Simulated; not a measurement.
# Zn3Se2S: what a guessed cell relaxes into, part 2 of 2

Where does this trial cell of Zn3Se2S go when cell and atoms are let free?

DFT PBE, scalar-relativistic, plane waves, PAW. The steps go on from the part before.

### Step 4. Full relaxation

The end of the coarse run is made exact in the group found at a tolerance of 0.06 Å and reduced to its primitive cell.

input.yaml reads:

```yaml
crystal:
  lattice:
    - [-1.9907839424, 1.9907839424, 8.4403191784]
    - [1.9907839424, -1.9907839424, 8.4403191784]
    - [1.9907839424, 1.9907839424, -8.4403191784]
  atoms:
    - { symbol: Zn, position: [0.75, 0.25, 0.5] }
    - { symbol: Zn, position: [0.4223462615, 0.9223462615, 0.5] }
    - { symbol: Zn, position: [0.0776537385, 0.5776537385, 0.5] }
    - { symbol: Se, position: [0.6638340313, 0.6638340313, 0.0] }
    - { symbol: Se, position: [0.3361659687, 0.3361659687, 0.0] }
    - { symbol: S, position: [0.0, 0.0, 0.0] }
basis:
  ecutwfc: 420
kpoints:
  mp_grid: { grid: [10, 10, 10] }
hamiltonian:
  xc: pbe
scf:
  occupations: { method: gaussian, width: 0.02 }
output:
  forces: true
  stress: true
  eigenvalues: true
  write_density: true
  write_potential: true
  elf: true
  volumetric_format: npy
relax:
  adjacent_minimum: "off"
  f_tol: 0.01
  max_steps: 80
  cell: { stress_tol: 0.05 }
```

The run is started by

```sh
$ dft run input.yaml --threads 1 --pin off --max-ram 2560MiB --backend cpu --events-out ev --progress --plain --runs-dir out
```

Log:

```text
Warning: RAYON_NUM_THREADS=1 ignored (pool sized by the plan → 1); use --threads N
basis.fft_grid_basis auto: the FFT boxes are laid along the combinations [[1, -1, 0], [0, 1, 0], [1, 0, 1]] of the cell's own vectors, 5.631, 8.897 and 3.982 Å long. The dense box has 40×60×27 points. Along the cell's own vectors, as sized, it would have 60×60×60, 3.33 times as many. Of the 8 symmetry operations that the crystal satisfies within crystal.symmetry.tolerance (time reversal apart; of a slab, those that keep its plane) the dense box along the cell's own vectors carries 8, and the one as laid loses 7 of those. basis.fft_grid_basis: typed keeps the cell's own vectors: state it where this run's energies or levels are differenced outside the engine with another run's, or held beside a run that keeps those vectors. Those combinations have planes normal to reciprocal vector 3, as the cell's own vectors have. Each planar average written beside output.write_density, output.write_potential has a row for each plane of the box: 27. The volumetric files lie along those combinations, not along the cell's own vectors: a cube or XSF file states them, and fields.json those of NumPy files.
Engine: dft, x86_64-unknown-linux-gnu
Pseudopotentials: kind: paw
Pseudopotential: Zn, paw, valence charge 12, recommended cutoff 420 eV (normal), Zn.paw
Pseudopotential: Se, paw, valence charge 16, recommended cutoff 420 eV (normal), Se.paw
Pseudopotential: S, paw, valence charge 6, recommended cutoff 420 eV (normal), S.paw
Functional definition: PBE
  parameter kappa = 0.804
  parameter beta = 0.06672455060314922
  exchange = pbe_x(kappa = kappa, mu = beta*pi^2/3)
  correlation = pbe_c(beta = beta)
Crystal: 6 atoms, lattice volume = 133.803 Å³
Basis set: ecut = 420 eV, 2625 PW (Γ), FFT grids on a1−a2, a2, a1+a3, exchange–correlation on 80×120×54 points (8 copies of the dense FFT grid, shifted against one another)
Bands: 45, of which v1, the nominal top of the filled ones, is band 37 counted from 1 (36 counted from 0)
Symmetry: 8 space group operations
Space group: I-4m2 (ITA 119), of the structure as read, at distance tolerance 5.1e-5 Å
k-points: 102 of 1000 (time reversal used)
Non-local potential: Zn, projectors of the file, l = 0: 2, l = 1: 2, l = 2: 3, l = 3: 1
Non-local potential: Se, projectors of the file, l = 0: 2, l = 1: 2, l = 2: 3, l = 3: 1
Non-local potential: S, projectors of the file, l = 0: 2, l = 1: 2, l = 2: 2
PAW form: soft (Blöchl's): semilocal exchange-correlation on the pseudo side does not see the compensation charge
PAW one-centre angular grid: Zn, 590 points (default); XC on 64 Gauss nodes
PAW one-centre angular grid: Se, 590 points (default); XC on 64 Gauss nodes
PAW one-centre angular grid: S, 110 points (default); XC on 64 Gauss nodes
Initial density: superposition of atomic densities (neutral atoms: chi_scale 0, normalization atom), corrected by the library's trained network
Initial wavefunctions: pseudopotential atomic-orbital guess
Functional: x = pbe(κ = 0.804, μ = 0.2195149727645171), c = pbe(β = 0.06672455060314922)
SCF iter   1: F=—  HF=-21801.758254 eV  |F-HF|=—  |Δ(HF+E_count)|=         —  Δρ=7.75e-4  dr2=1.20e-3  ethr=1.77e-3  ⟨swp⟩=7.4  Hψ=19839  notcnv=0  defer=3
preconditioner: auto → Resta (q_TF=auto, 2.472 Å⁻¹)  ε∞=5.7  [insulator: Δε(μ)=1.370 eV  Ē_g=10.866 eV  σ=0.020 eV  W_gap=1.00  n_scr=42 (ndim 8)  ℏωp=23.6 eV  f_vac=0.096  D(μ)=0.00/eV (n_scr^D=0)  ε∞_Penn≈5.7]
SCF iter   2: F=—  HF=-21801.758065 eV  |F-HF|=—  |Δ(HF+E_count)|=   1.89e-4  Δρ=4.94e-4  dr2=4.78e-4  ethr=1.63e-6  ⟨swp⟩=2.1  Hψ=9224  notcnv=0  defer=170
SCF iter   3: F=—  HF=-21801.758181 eV  |F-HF|=—  |Δ(HF+E_count)|=   1.15e-4  Δρ=3.78e-4  dr2=1.00e-4  ethr=6.46e-7  ⟨swp⟩=2.0  Hψ=8453  notcnv=0  defer=170
SCF iter   4: F=—  HF=-21801.758086 eV  |F-HF|=—  |Δ(HF+E_count)|=   9.49e-5  Δρ=1.06e-4  dr2=1.63e-5  ethr=1.35e-7  ⟨swp⟩=2.0  Hψ=8097  notcnv=0  defer=170
SCF iter   5: F=—  HF=-21801.758135 eV  |F-HF|=—  |Δ(HF+E_count)|=   4.96e-5  Δρ=6.36e-5  dr2=6.60e-6  ethr=2.20e-8  ⟨swp⟩=2.0  Hψ=8097  notcnv=0  defer=170
SCF iter   6: F=—  HF=-21801.758136 eV  |F-HF|=—  |Δ(HF+E_count)|=   2.91e-7  Δρ=2.19e-5  dr2=1.30e-6  ethr=8.92e-9  ⟨swp⟩=2.0  Hψ=8097  notcnv=0  defer=170
SCF iter   7: F=-21801.758137 eV  HF=-21801.758137 eV  |F-HF|=1.36e-7  |Δ(HF+E_count)|=   1.63e-6  Δρ=6.91e-6  dr2=9.90e-8  ethr=1.35e-10  ⟨swp⟩=10.8  Hψ=35467  notcnv=0
SCF 1 converged in 7 iterations: F = -21801.758137 eV  dr2 = 9.90e-8
relax step   1: F+E_penalty+E_count = -21801.75813734 eV  Δ(F+E_penalty+E_count) = +0.000e0 eV  max|allowed force component| = 2.035e-2 eV/Å  Δτ_max = 0.0000 Å  P = +0.213 GPa  Ω = 133.803 Å³  (7 SCF iters, dr2 threshold 1.00e-7 eV, accepted)
Crystal: 6 atoms, lattice volume = 134.158 Å³
Initial density: handed on by an earlier stage of this run
Initial wavefunctions: those handed on with the density
iter 1 solved again at ethr=7.53e-8 eV; its pass at ethr=3.10e-3 eV (dr2=5.57e-5 eV) is discarded
SCF iter   1: F=—  HF=-21801.758320 eV  |F-HF|=—  |Δ(HF+E_count)|=         —  Δρ=2.21e-4  dr2=5.00e-5  ethr=7.53e-8  ⟨swp⟩=2.3  Hψ=19558  notcnv=0
preconditioner: auto → Resta (q_TF=auto, 2.471 Å⁻¹)  ε∞=5.7  [insulator: Δε(μ)=1.366 eV  Ē_g=10.850 eV  σ=0.020 eV  W_gap=1.00  n_scr=42 (ndim 8)  ℏωp=23.6 eV  f_vac=0.095  D(μ)=0.00/eV (n_scr^D=0)  ε∞_Penn≈5.7]
SCF iter   2: F=—  HF=-21801.758357 eV  |F-HF|=—  |Δ(HF+E_count)|=   3.78e-5  Δρ=1.15e-4  dr2=1.32e-5  ethr=6.75e-8  ⟨swp⟩=1.8  Hψ=5449  notcnv=0
SCF iter   3: F=—  HF=-21801.758356 eV  |F-HF|=—  |Δ(HF+E_count)|=   1.32e-6  Δρ=3.28e-5  dr2=1.83e-6  ethr=1.79e-8  ⟨swp⟩=2.0  Hψ=6964  notcnv=0
SCF iter   4: F=—  HF=-21801.758356 eV  |F-HF|=—  |Δ(HF+E_count)|=   3.15e-8  Δρ=2.45e-5  dr2=7.25e-7  ethr=2.48e-9  ⟨swp⟩=2.0  Hψ=7038  notcnv=0
SCF iter   5: F=—  HF=-21801.758356 eV  |F-HF|=—  |Δ(HF+E_count)|=   2.98e-8  Δρ=9.44e-6  dr2=1.41e-7  ethr=9.80e-10  ⟨swp⟩=2.0  Hψ=6928  notcnv=0
SCF iter   6: F=-21801.758356 eV  HF=-21801.758356 eV  |F-HF|=1.40e-8  |Δ(HF+E_count)|=   8.00e-8  Δρ=2.66e-6  dr2=1.31e-8  ethr=1.71e-10  ⟨swp⟩=7.0  Hψ=27596  notcnv=0
SCF 2 converged in 6 iterations: F = -21801.758356 eV  dr2 = 1.31e-8
relax step   2: F+E_penalty+E_count = -21801.75835624 eV  Δ(F+E_penalty+E_count) = -2.189e-4 eV  max|allowed force component| = 2.448e-3 eV/Å  Δτ_max = 0.0024 Å  P = +0.049 GPa  Ω = 134.158 Å³  energy of the carried Pulay correction = -1.215e-4 eV  (6 SCF iters, dr2 threshold 1.26e-7 eV, accepted)
Crystal: 6 atoms, lattice volume = 134.263 Å³
iter 1 solved again at ethr=3.34e-9 eV; its pass at ethr=3.10e-3 eV (dr2=2.47e-6 eV) is discarded
SCF iter   1: F=—  HF=-21801.758288 eV  |F-HF|=—  |Δ(HF+E_count)|=         —  Δρ=3.55e-5  dr2=2.02e-6  ethr=3.34e-9  ⟨swp⟩=2.0  Hψ=19469  notcnv=0
preconditioner: auto → Resta (q_TF=auto, 2.470 Å⁻¹)  ε∞=5.7  [insulator: Δε(μ)=1.362 eV  Ē_g=10.847 eV  σ=0.020 eV  W_gap=1.00  n_scr=42 (ndim 8)  ℏωp=23.5 eV  f_vac=0.095  D(μ)=0.00/eV (n_scr^D=0)  ε∞_Penn≈5.7]
SCF iter   2: F=—  HF=-21801.758338 eV  |F-HF|=—  |Δ(HF+E_count)|=   4.97e-5  Δρ=2.06e-5  dr2=6.49e-7  ethr=2.73e-9  ⟨swp⟩=1.3  Hψ=4641  notcnv=0
SCF iter   3: F=—  HF=-21801.758338 eV  |F-HF|=—  |Δ(HF+E_count)|=   2.21e-8  Δρ=8.19e-6  dr2=9.94e-8  ethr=8.77e-10  ⟨swp⟩=2.0  Hψ=6939  notcnv=0
SCF iter   4: F=—  HF=-21801.758338 eV  |F-HF|=—  |Δ(HF+E_count)|=   7.25e-9  Δρ=5.24e-6  dr2=3.17e-8  ethr=1.34e-10  ⟨swp⟩=2.0  Hψ=7032  notcnv=0
SCF iter   5: F=-21801.758338 eV  HF=-21801.758338 eV  |F-HF|=4.73e-9  |Δ(HF+E_count)|=   1.03e-8  Δρ=1.45e-6  dr2=3.95e-9  ethr=8.66e-12  ⟨swp⟩=5.7  Hψ=27283  notcnv=0
SCF 3 converged in 5 iterations: F = -21801.758338 eV  dr2 = 3.95e-9
relax step   3: F+E_penalty+E_count = -21801.75833769 eV  Δ(F+E_penalty+E_count) = +1.854e-5 eV  max|allowed force component| = 7.644e-4 eV/Å  Δτ_max = 0.0002 Å  P = +0.001 GPa  Ω = 134.263 Å³  energy of the carried Pulay correction = -1.572e-4 eV  (5 SCF iters, dr2 threshold 6.41e-9 eV, accepted)
Initial wavefunctions: pseudopotential atomic-orbital guess (no wavefunctions were taken with the density)
iter 1 solved again at ethr=6.43e-8 eV; its pass at ethr=3.10e-3 eV (dr2=4.76e-5 eV) is discarded
SCF iter   1: F=—  HF=-21801.757326 eV  |F-HF|=—  |Δ(HF+E_count)|=         —  Δρ=1.66e-4  dr2=7.91e-7  ethr=6.43e-8  ⟨swp⟩=3.0  Hψ=33475  notcnv=0
preconditioner: auto → Resta (q_TF=auto, 2.470 Å⁻¹)  ε∞=5.7  [insulator: Δε(μ)=1.362 eV  Ē_g=10.848 eV  σ=0.020 eV  W_gap=1.00  n_scr=42 (ndim 8)  ℏωp=23.5 eV  f_vac=0.095  D(μ)=0.00/eV (n_scr^D=0)  ε∞_Penn≈5.7]
SCF iter   2: F=—  HF=-21801.758208 eV  |F-HF|=—  |Δ(HF+E_count)|=   8.82e-4  Δρ=8.40e-5  dr2=2.22e-7  ethr=1.07e-9  ⟨swp⟩=2.0  Hψ=7189  notcnv=0
SCF iter   3: F=—  HF=-21801.758491 eV  |F-HF|=—  |Δ(HF+E_count)|=   2.83e-4  Δρ=7.83e-6  dr2=2.47e-8  ethr=3.01e-10  ⟨swp⟩=2.0  Hψ=7286  notcnv=0
SCF iter   4: F=—  HF=-21801.758493 eV  |F-HF|=—  |Δ(HF+E_count)|=   1.23e-6  Δρ=1.42e-6  dr2=1.43e-9  ethr=3.33e-11  ⟨swp⟩=2.0  Hψ=7038  notcnv=0
SCF iter   5: F=—  HF=-21801.758493 eV  |F-HF|=—  |Δ(HF+E_count)|=   3.37e-8  Δρ=4.71e-7  dr2=4.82e-10  ethr=1.93e-12  ⟨swp⟩=2.0  Hψ=6911  notcnv=0
SCF iter   6: F=—  HF=-21801.758493 eV  |F-HF|=—  |Δ(HF+E_count)|=   1.88e-9  Δρ=2.23e-7  dr2=1.24e-10  ethr=1.00e-12  ⟨swp⟩=2.0  Hψ=6171  notcnv=0
SCF iter   7: F=-21801.758493 eV  HF=-21801.758493 eV  |F-HF|=1.82e-11  |Δ(HF+E_count)|=  3.78e-10  Δρ=7.18e-8  dr2=1.14e-11  ethr=1.00e-12  ⟨swp⟩=5.9  Hψ=21596  notcnv=0
SCF 4 converged in 7 iterations: F = -21801.758493 eV  dr2 = 1.14e-11
relax step   4: F+E_penalty+E_count = -21801.75849257 eV  Δ(F+E_penalty+E_count) = -1.549e-4 eV  max|allowed force component| = 7.413e-4 eV/Å  Δτ_max = 0.0000 Å  P = +0.001 GPa  Ω = 134.263 Å³  stress off target by 1.75e-3 GPa  SCF on the basis re-selected at this cell (its energy is not comparable with the rows above)  (7 SCF iters)
basis re-selected at this cell: Δ(F+E_penalty+E_count) = -1.549e-4 eV, ΔP = +0.000 GPa vs the last step (what re-selecting the basis moved, of the pressure what is left beyond the Pulay correction that the steps carried, after the strain that the cell walked since its last selection, with what the two solves' SCF thresholds leave and, on support functions, any second-order correction that the steps lacked; it is no measure of the basis error at this ecutwfc). This SCF's stress stands 1.75e-3 GPa from its target on what of the cell is left free (relax.cell.stress_tol is 5.00e-2 GPa) and its largest allowed force component is 7.41e-4 eV/Å (relax.f_tol is 1.00e-2 eV/Å): within both
SCF converged after 7 iterations
Free energy (F): -21801.758493 eV
Harris-Foulkes:  -21801.758493 eV  (|F-HF|=1.82e-11)
Internal energy: -21801.758493 eV  (E = F + TS)
E sigma→0 (E₀):  -21801.758493 eV
Fermi energy:    6.816449 eV
--- Per-component energies (eV) ---
  E_band       = -782.005901
  E_kinetic    = 736.377054
  E_local      = -11228.966180  (includes V_loc(G=0)·N_el)
  E_nonlocal   = 680.245258
  E_hartree    = 5114.613888
  E_xc         = -716.135333
  E_vxc        = -438.430834  (∫ρ·V_xc dr)
  E_paw        = -9908.242157  (= ΣΔE_a)
  E_vpaw       = -760.457021  (= ΣTr[D̂ρ^β])
  E_aug_tail   = -0.002191  (compensation charges beyond the density's cutoff)
  E_ewald      = -6479.648833
  E_smearing   = -0.000000  (= −TS)
  E_closure    = -0.000000  (closes the sum)
  Σ components = -21801.758493   (vs F -21801.758493, Δ=0.00e0)
--- Forces (eV/Å), atoms counted from 1 ---
  atom   1  Zn    -0.00000000     0.00000000    -0.00000000
  atom   2  Zn    -0.00000000     0.00000000    -0.00074131
  atom   3  Zn    -0.00000000     0.00000000     0.00074131
  atom   4  Se     0.00000000     0.00000000    -0.00060058
  atom   5  Se     0.00000000     0.00000000     0.00060058
  atom   6  S      0.00000000     0.00000000     0.00000000
  max |Σ_I F_I| component: 9.11e-18 eV/Å
--- Stress (GPa, compression-positive) ---
        0.001244       0.000000      -0.000000
        0.000000       0.001244       0.000000
        0.000000       0.000000       0.001750
  P = ⅓ Tr σ = 0.0014 GPa (0.014 kbar)
--- Band table (eV; the first three rows and the last of 102) ---
  k-point 0: bands = ["-40.5659", "-40.5659", "-40.5648", "-40.5648", "-40.5638", "-40.5637", "-40.5584", "-40.5583", "-40.5544", "-40.5543", "-6.9358", "-6.1999", "-6.1696", "-0.3186", "-0.2912", "-0.2912", "-0.2508", "-0.2497", "-0.1056", "-0.1056", "-0.0775", "-0.0775", "0.0860", "0.0958", "0.1015", "0.1243", "0.1417", "0.1449", "2.4489", "2.5287", "4.1609", "4.1609", "4.6663", "4.6663", "6.0737", "6.1356", "6.1356", "7.4971", "9.6794", "9.7140", "10.1139", "10.2445", "12.1081", "12.1081", "12.1267"]
  k-point 1: bands = ["-40.5660", "-40.5659", "-40.5648", "-40.5648", "-40.5637", "-40.5637", "-40.5583", "-40.5583", "-40.5544", "-40.5543", "-6.8494", "-6.1664", "-6.1413", "-0.2965", "-0.2882", "-0.2698", "-0.2254", "-0.2128", "-0.1146", "-0.1131", "-0.0690", "-0.0688", "0.0904", "0.1057", "0.1099", "0.1359", "0.1400", "0.1506", "2.2655", "2.3539", "3.9261", "4.1515", "4.4643", "4.6850", "5.2372", "5.8136", "5.8648", "8.4787", "10.1771", "10.2792", "10.5556", "10.6291", "11.6014", "12.5122", "12.5364"]
  k-point 2: bands = ["-40.5660", "-40.5659", "-40.5649", "-40.5648", "-40.5637", "-40.5637", "-40.5582", "-40.5582", "-40.5544", "-40.5544", "-6.6116", "-6.0802", "-6.0693", "-0.3027", "-0.2331", "-0.2058", "-0.1724", "-0.1522", "-0.1451", "-0.1183", "-0.0067", "0.0131", "0.0765", "0.1120", "0.1162", "0.1230", "0.1845", "0.2045", "1.8979", "1.9773", "3.4162", "3.6479", "3.9349", "4.6634", "4.7709", "5.2266", "5.2716", "9.7216", "10.6895", "10.7580", "10.9964", "11.6145", "11.9309", "12.4352", "12.6794"]
  k-point 101: bands = ["-40.5659", "-40.5659", "-40.5648", "-40.5648", "-40.5638", "-40.5637", "-40.5584", "-40.5583", "-40.5544", "-40.5543", "-6.7209", "-6.6875", "-5.8886", "-0.3227", "-0.2701", "-0.2658", "-0.2658", "-0.2321", "-0.1905", "-0.1905", "-0.0144", "-0.0144", "0.0829", "0.0841", "0.1004", "0.1269", "0.1553", "0.2866", "1.5267", "3.9267", "3.9267", "4.3162", "4.3516", "5.3119", "5.3119", "5.6543", "5.6543", "9.2215", "9.3012", "9.5178", "9.7432", "11.0116", "11.0327", "13.1185", "13.1185"]
--- Relaxed structure (3 steps of the walk, 3 accepted, 1 SCFs on fresh bases) ---
  F+E_penalty+E_count = -21801.75849257 eV   max|allowed force component| = 7.413e-4 eV/Å   (the final SCF, on the basis selected at the relaxed cell)
  cell:  # Å, volume = 134.2629 Å³
    - [-1.9928330866568742, 1.9928330866568742, 8.451895514021182]
    - [1.9928330866568742, -1.9928330866568742, 8.451895514021182]
    - [1.9928330866568742, 1.9928330866568742, -8.451895514021182]
  atoms:
    - { symbol: Zn, position: [0.7499999999999999, 0.25, 0.49999999999999994] }
    - { symbol: Zn, position: [0.42249767955534717, 0.9224976795553471, 0.49999999999999994] }
    - { symbol: Zn, position: [0.07750232044465269, 0.5775023204446527, 0.49999999999999994] }
    - { symbol: Se, position: [0.6637902886627324, 0.6637902886627324, -1.3005078896221228e-34] }
    - { symbol: Se, position: [0.3362097113372673, 0.3362097113372673, -7.95604950752016e-35] }
    - { symbol: S, position: [1.3380741167892867e-21, 1.3380741167893083e-21, 2.1666241688775872e-35] }
```

Run time: 8.1 min. Hardware: 1 thread of Intel Xeon at 2.50GHz (Skylake/Cascade Lake), shared host; peak memory 0.74 GiB.

Step by step:

| step | E - E(step 1) (eV/cell) | largest force component (eV/Å) | pressure (GPa) | volume (Å³) |
| --- | --- | --- | --- | --- |
| 1 | 0.0000 | 0.0204 | 0.21 | 133.80 |
| 2 | -0.0002 | 0.0024 | 0.05 | 134.16 |
| 3 | -0.0002 | 0.0008 | 0.00 | 134.26 |
| 4 | -0.0004 | 0.0007 | 0.00 | 134.26 |

Step 1 is the start. Step 4 repeats the geometry before it on a plane-wave basis chosen anew for that cell, so its energy need not be comparable with the rows above.

Lengths and angles in the start's conventional setting:

|  | before | after | change |
| --- | --- | --- | --- |
| a (Å) | 3.982 | 3.986 | +0.1 % |
| b (Å) | 3.982 | 3.986 | +0.1 % |
| c (Å) | 16.881 | 16.904 | +0.1 % |
| volume (Å³/atom) | 22.30 | 22.38 | +0.3 % |
| shortest distance (Å) | 2.384 | 2.385 | +0.1 % |
| space group (0.01 Å) | I-4m2 | I-4m2 | same |

Forces and stress were held to the start's 8 operations: a distortion of lower symmetry was not tested.

Axes a, b and c in the maps are those of this run's conventional cell (a, b, c = 3.986, 3.986, 16.904 Å).

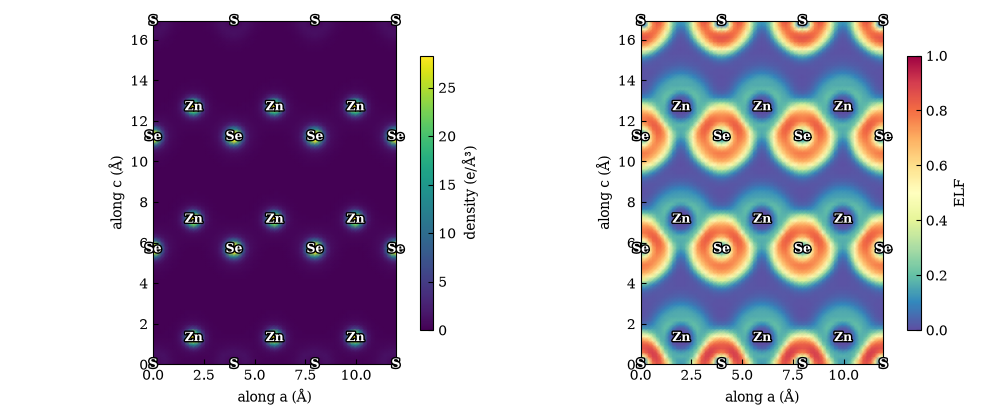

Density (left) and ELF (right) in a lattice plane of the grid's cell (edges 3.99 and 16.90 Å, at 0.000 of the third edge), which holds Zn and Se and S. Only atoms in the plane are labelled; the density scale stops at 28.29 e/Å³. Both are smooth fields of the valence electrons: close to the nuclei they are not physical.

The highest ELF values outside the cores: 0.90 on the S–Zn line, 0.8 Å from S; 0.83 on the Se–Zn line, 0.9 Å from Se; 0.83 in the shell around Se, 0.9 Å from Se.

### Step 5. Summary of results

The summary covers parts 1 to 2. Changes of volume or cell count from the first structure of part 1.

| quantity | value |
| --- | --- |
| symmetry at the end (tolerance 0.02 Å) | space group I-4m2 (No. 119) |
| conventional cell | a = 3.986 Å, b = 3.986 Å, c = 16.904 Å, α = 90.00°, β = 90.00°, γ = 90.00° |
| volume | 22.38 Å³/atom |
| energy over the elements | -0.74 eV/atom |
| gap on the mesh | 1.36 eV |

What this shows: The space group I-4m2 (No. 119) is kept, and the volume per atom grows by 8.2 % from the first guess. A negative formation energy is needed for stability but isn't enough; other structures and compounds were not set against it here. No finished test with a distortion of lower symmetry is shown, so the end may be a saddle point.
